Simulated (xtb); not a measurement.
**Geometry relaxation, with input and output: C2H5B5 (charge −2) (part 1 of 4)**

- system: C2H5B5, charge −2
- method: GFN2-xTB (xtb 6.7.1)

The geometry comes from this level: GFN2-xTB.

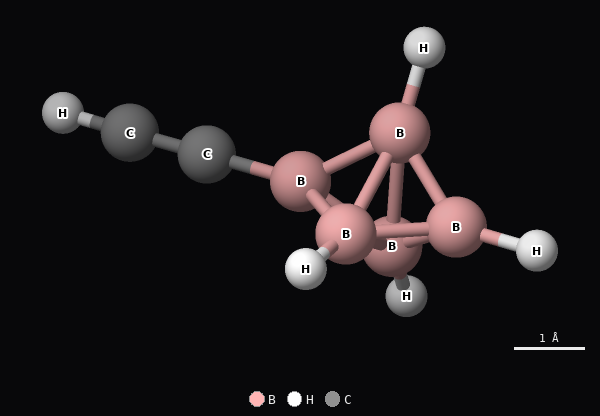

**Figure 1.** The starting structure (ball-and-stick view, seen at a tilt).

**Input file (input.xyz)**
```
12
[closo-1-(CCH)B5H4]2-
B     -0.34245     0.23849     1.25258
B      0.19066    -1.26460     0.32352
B      0.29855     0.27292    -0.26765
B     -1.22602    -1.13320     1.12940
B     -1.25731    -0.28152    -0.26412
H     -0.19108     1.04181     2.22481
H      0.98001    -2.25026     0.18652
C      1.20941     1.11492    -1.11394
C      1.94642     1.80436    -1.81166
H      2.59650     2.41221    -2.41056
H     -2.01494    -1.86123     1.85408
H     -2.18976    -0.09388    -1.10298
```

**File input.inp**
```
$chrg -2
$spin 0
$end
```

Hardware: 1 thread of Arm Neoverse N1, 98 GiB of memory available, shared host.

Run as:
```bash
xtb input.xyz --ohess vtight -I input.inp > input.out 2> xtb.err
```

**What the program printed**
```
* xtb version 6.7.1
   ID    Z sym.   atoms
    1    5 B      1-5
    2    1 H      6, 7, 10-12
    3    6 C      8, 9

           -------------------------------------------------
          |                Calculation Setup                |
           -------------------------------------------------

          program call               : xtb input.xyz --ohess vtight -I input.inp
          coordinate file            : input.xyz
          omp threads                :                     1

           -------------------------------------------------
          |                 G F N 2 - x T B                 |
           -------------------------------------------------

      * Hamiltonian:
        H0-scaling (s, p, d)           1.850000    2.230000    2.230000
        zeta-weighting                 0.500000
      * Dispersion:
        s8                             2.700000
        a1                             0.520000
        a2                             5.000000
        s9                             5.000000
      * Repulsion:
        kExp                           1.500000    1.000000
        rExp                           1.000000
      * Coulomb:
        alpha                          2.000000
        third order                    shell-resolved
        anisotropic                    true
        a3                             3.000000
        a5                             4.000000
        cn-shift                       1.200000
        cn-exp                         4.000000
        max-rad                        5.000000

          ...................................................
          :                      SETUP                      :
          :.................................................:
          :  # basis functions                  33          :
          :  # atomic orbitals                  33          :
          :  # shells                           19          :
          :  # electrons                        30          :
          :  max. iterations                   250          :
          :  Hamiltonian                  GFN2-xTB          :
          :  restarted?                      false          :
          :  GBSA solvation                  false          :
          :  PC potential                    false          :
          :  electronic temp.          300.0000000     K    :
          :  accuracy                    1.0000000          :
          :  -> integral cutoff          0.2500000E+02      :
          :  -> integral neglect         0.1000000E-07      :
          :  -> SCF convergence          0.1000000E-05 Eh   :
          :  -> wf. convergence          0.1000000E-03 e    :
          :  Broyden damping             0.4000000          :
          :  net charge                         -2          :
          :  unpaired electrons                  0          :
          ...................................................

 iter      E             dE          RMSdq      gap      omega  full diag
   1    -12.5292919 -0.125293E+02  0.131E+01    1.89       0.0  T
   2    -12.7557540 -0.226462E+00  0.104E+01    2.78       1.0  T
   3    -12.9971695 -0.241415E+00  0.651E+00    2.97       1.0  T
   4    -13.0898159 -0.926464E-01  0.238E+00    2.12       1.0  T
   5    -13.1754675 -0.856517E-01  0.147E+00    3.22       1.0  T
   6    -13.1867952 -0.113276E-01  0.983E-01    3.13       1.0  T
   7    -13.1924147 -0.561949E-02  0.431E-01    2.96       1.0  T
   8    -13.1934302 -0.101551E-02  0.247E-01    2.98       1.0  T
   9    -13.1935874 -0.157253E-03  0.898E-02    2.99       1.0  T
  10    -13.1936311 -0.436574E-04  0.310E-02    2.99       1.0  T
  11    -13.1936320 -0.868183E-06  0.192E-02    2.99       1.5  T
  12    -13.1936329 -0.989996E-06  0.526E-03    2.99       5.5  T
  13    -13.1936332 -0.225045E-06  0.202E-03    2.99      14.3  T
  14    -13.1936332 -0.475415E-07  0.671E-04    2.99      43.0  T
  15    -13.1936332 -0.249540E-08  0.180E-04    2.99     160.6  T

   *** convergence criteria satisfied after 15 iterations ***

         #    Occupation            Energy/Eh            Energy/eV
      -------------------------------------------------------------
         1        2.0000           -0.2065319              -5.6200
       ...           ...                  ...                  ...
         9        2.0000           -0.0182462              -0.4965
        10        2.0000           -0.0182385              -0.4963
        11        2.0000            0.0515529               1.4028
        12        2.0000            0.0712125               1.9378
        13        2.0000            0.0712616               1.9391
        14        2.0000            0.1121179               3.0509
        15        2.0000            0.1121702               3.0523 (HOMO)
        16                          0.2219910               6.0407 (LUMO)
        17                          0.2221952               6.0462
        18                          0.3021898               8.2230
        19                          0.3022189               8.2238
        20                          0.3674646               9.9992
       ...                                ...                  ...
        33                          1.6700884              45.4454
      -------------------------------------------------------------
                  HL-Gap            0.1098208 Eh            2.9884 eV
             Fermi-level            0.1670806 Eh            4.5465 eV

 SCC (total)                   0 d,  0 h,  0 min,  0.010 sec
 SCC setup                      ...        0 min,  0.000 sec (  1.269%)
 Dispersion                     ...        0 min,  0.000 sec (  0.667%)
 classical contributions        ...        0 min,  0.000 sec (  0.120%)
 integral evaluation            ...        0 min,  0.001 sec ( 10.610%)
 iterations                     ...        0 min,  0.006 sec ( 60.715%)
 molecular gradient             ...        0 min,  0.003 sec ( 25.485%)
 printout                       ...        0 min,  0.000 sec (  0.997%)

         :::::::::::::::::::::::::::::::::::::::::::::::::::::
         ::                     SUMMARY                     ::
         :::::::::::::::::::::::::::::::::::::::::::::::::::::
         :: total energy             -12.980059722012 Eh    ::
         :: gradient norm              0.000739956372 Eh/a0 ::
         :: HOMO-LUMO gap              2.988375534312 eV    ::
         ::.................................................::
         :: SCC energy               -13.193630370226 Eh    ::
         :: -> isotropic ES            0.505581852270 Eh    ::
         :: -> anisotropic ES          0.032118112072 Eh    ::
         :: -> anisotropic XC          0.010475272187 Eh    ::
         :: -> dispersion             -0.014630476610 Eh    ::
         :: repulsion energy           0.213570648214 Eh    ::
         :: add. restraining           0.000000000000 Eh    ::
         :: total charge              -2.000000000000 e     ::
         :::::::::::::::::::::::::::::::::::::::::::::::::::::

      -----------------------------------------------------------
     |                   =====================                   |
     |                        A N C O P T                        |
     |                   =====================                   |
     |               Approximate Normal Coordinate               |
     |                Rational Function Optimizer                |
      -----------------------------------------------------------

          ...................................................
          :                      SETUP                      :
          :.................................................:
          :   optimization level         verytight          :
          :   max. optcycles                   240          :
          :   ANC micro-cycles                  20          :
          :   degrees of freedom                30          :
          :.................................................:
          :   RF solver                   davidson          :
          :   write xtbopt.log                true          :
          :   linear?                        false          :
          :   energy convergence         0.1000000E-06 Eh   :
          :   grad. convergence          0.2000000E-03 Eh/α :
          :   maximum RF displ.          1.0000000          :
          :   Hlow (freq-cutoff)         0.1000000E-01      :
          :   Hmax (freq-cutoff)         5.0000000          :
          :   S6 in model hess.         20.0000000          :
          ...................................................

generating ANC from exact Hessian ...
Using Lindh-Hessian (1995)
 Shifting diagonal of input Hessian by    9.9983653435258193E-003
 Lowest  eigenvalues of input Hessian
    0.000000    0.000000    0.000000    0.000000    0.000000    0.000000
    0.010000    0.010095    0.016700    0.021417    0.022454    0.026648
    0.027259    0.030467    0.031563    0.078705    0.083937    0.089790
 Highest eigenvalues
    0.792377    0.834326    0.842913    1.138456    1.257239    2.347271

........................................................................
.............................. CYCLE    1 ..............................
........................................................................

 iter      E             dE          RMSdq      gap      omega  full diag
   1    -13.1936332 -0.131936E+02  0.777E-05    2.99       0.0  T
   2    -13.1936332  0.202771E-10  0.652E-05    2.99     443.1  T
   3    -13.1936332 -0.649507E-10  0.299E-05    2.99     966.0  T
     SCC iter.                  ...        0 min,  0.002 sec
     gradient                   ...        0 min,  0.003 sec
 * total energy  :   -12.9800597 Eh     change       -0.1467608E-09 Eh
   gradient norm :     0.0007390 Eh/α   predicted     0.0000000E+00 (-100.00%)
   displ. norm   :     0.0203362 α      lambda       -0.4768845E-05
   maximum displ.:     0.0132260 α      in ANC's #1, #8, #3, ...

........................................................................
.............................. CYCLE    2 ..............................
........................................................................

 iter      E             dE          RMSdq      gap      omega  full diag
   1    -13.1938480 -0.131938E+02  0.427E-02    2.99       0.0  T
   2    -13.1938479  0.164467E-06  0.263E-02    2.99       1.1  T
   3    -13.1938418  0.604865E-05  0.191E-02    2.99       1.5  T
   4    -13.1938483 -0.645710E-05  0.131E-03    2.99      22.0  T
   5    -13.1938483 -0.601229E-08  0.101E-03    2.99      28.6  T
   6    -13.1938483 -0.995727E-08  0.171E-04    2.99     168.8  T
   7    -13.1938483 -0.603322E-10  0.114E-04    2.99     254.1  T
     SCC iter.                  ...        0 min,  0.003 sec
     gradient                   ...        0 min,  0.003 sec
 * total energy  :   -12.9800602 Eh     change       -0.4814197E-06 Eh
   gradient norm :     0.0006687 Eh/α   predicted    -0.2382836E-05 ( 394.96%)
   displ. norm   :     0.0145504 α      lambda       -0.3584869E-05
   maximum displ.:     0.0090612 α      in ANC's #1, #2, #3, ...

........................................................................
.............................. CYCLE    3 ..............................
........................................................................

 iter      E             dE          RMSdq      gap      omega  full diag
   1    -13.1939310 -0.131939E+02  0.321E-02    2.99       0.0  T
   2    -13.1939309  0.412604E-07  0.193E-02    2.99       1.5  T
   3    -13.1939289  0.202988E-05  0.111E-02    2.99       2.6  T
   4    -13.1939311 -0.215876E-05  0.720E-04    2.99      40.1  T
   5    -13.1939311  0.213147E-08  0.611E-04    2.99      47.2  T
   6    -13.1939311 -0.443216E-08  0.173E-04    2.99     166.4  T
     SCC iter.                  ...        0 min,  0.002 sec
     gradient                   ...        0 min,  0.003 sec
 * total energy  :   -12.9800632 Eh     change       -0.2977298E-05 Eh
   gradient norm :     0.0003610 Eh/α   predicted    -0.1791345E-05 ( -39.83%)
   displ. norm   :     0.0080829 α      lambda       -0.6102208E-06
   maximum displ.:     0.0067811 α      in ANC's #3, #1, #5, ...

........................................................................
.............................. CYCLE    4 ..............................
........................................................................

 iter      E             dE          RMSdq      gap      omega  full diag
   1    -13.1938519 -0.131939E+02  0.132E-02    2.99       0.0  T
   2    -13.1938519  0.176385E-07  0.814E-03    2.99       3.5  T
   3    -13.1938512  0.687078E-06  0.642E-03    2.99       4.5  T
   4    -13.1938519 -0.735766E-06  0.649E-04    2.99      44.5  T
   5    -13.1938519 -0.425634E-08  0.362E-04    2.99      79.7  T
     SCC iter.                  ...        0 min,  0.002 sec
     gradient                   ...        0 min,  0.003 sec
 * total energy  :   -12.9800638 Eh     change       -0.5989930E-06 Eh
   gradient norm :     0.0003198 Eh/α   predicted    -0.3045840E-06 ( -49.15%)
   displ. norm   :     0.0155489 α      lambda       -0.7555732E-06
   maximum displ.:     0.0114721 α      in ANC's #2, #3, #5, ...

........................................................................
.............................. CYCLE    5 ..............................
........................................................................

 iter      E             dE          RMSdq      gap      omega  full diag
   1    -13.1938400 -0.131938E+02  0.252E-02    2.99       0.0  T
   2    -13.1938400  0.293709E-07  0.151E-02    2.99       1.9  T
   3    -13.1938386  0.139125E-05  0.884E-03    2.99       3.3  T
   4    -13.1938400 -0.147068E-05  0.816E-04    2.99      35.4  T
   5    -13.1938400  0.110668E-08  0.686E-04    2.99      42.1  T
   6    -13.1938400 -0.571896E-08  0.117E-04    2.99     246.3  T
     SCC iter.                  ...        0 min,  0.002 sec
     gradient                   ...        0 min,  0.003 sec
 * total energy  :   -12.9800644 Eh     change       -0.6045263E-06 Eh
   gradient norm :     0.0002884 Eh/α   predicted    -0.3776460E-06 ( -37.53%)
   displ. norm   :     0.0055777 α      lambda       -0.2733468E-06
   maximum displ.:     0.0047815 α      in ANC's #3, #6, #21, ...

........................................................................
.............................. CYCLE    6 ..............................
........................................................................

 iter      E             dE          RMSdq      gap      omega  full diag
   1    -13.1939094 -0.131939E+02  0.112E-02    2.99       0.0  T
   2    -13.1939094  0.451387E-08  0.681E-03    2.99       4.2  T
   3    -13.1939090  0.306469E-06  0.433E-03    2.99       6.7  T
   4    -13.1939094 -0.325163E-06  0.480E-04    2.99      60.2  T
   5    -13.1939094 -0.165885E-08  0.305E-04    2.99      94.8  T
     SCC iter.                  ...        0 min,  0.002 sec
     gradient                   ...        0 min,  0.003 sec
 * total energy  :   -12.9800646 Eh     change       -0.2476035E-06 Eh
   gradient norm :     0.0002157 Eh/α   predicted    -0.1370502E-06 ( -44.65%)
   displ. norm   :     0.0021910 α      lambda       -0.1366147E-06
   maximum displ.:     0.0009902 α      in ANC's #3, #21, #1, ...

........................................................................
.............................. CYCLE    7 ..............................
........................................................................
```

Time and hardware: the xtb run behind this (12 atoms in its input) took 0.55 s of wall time on one thread of Arm Neoverse N1. The machine was shared, so the time is rough.
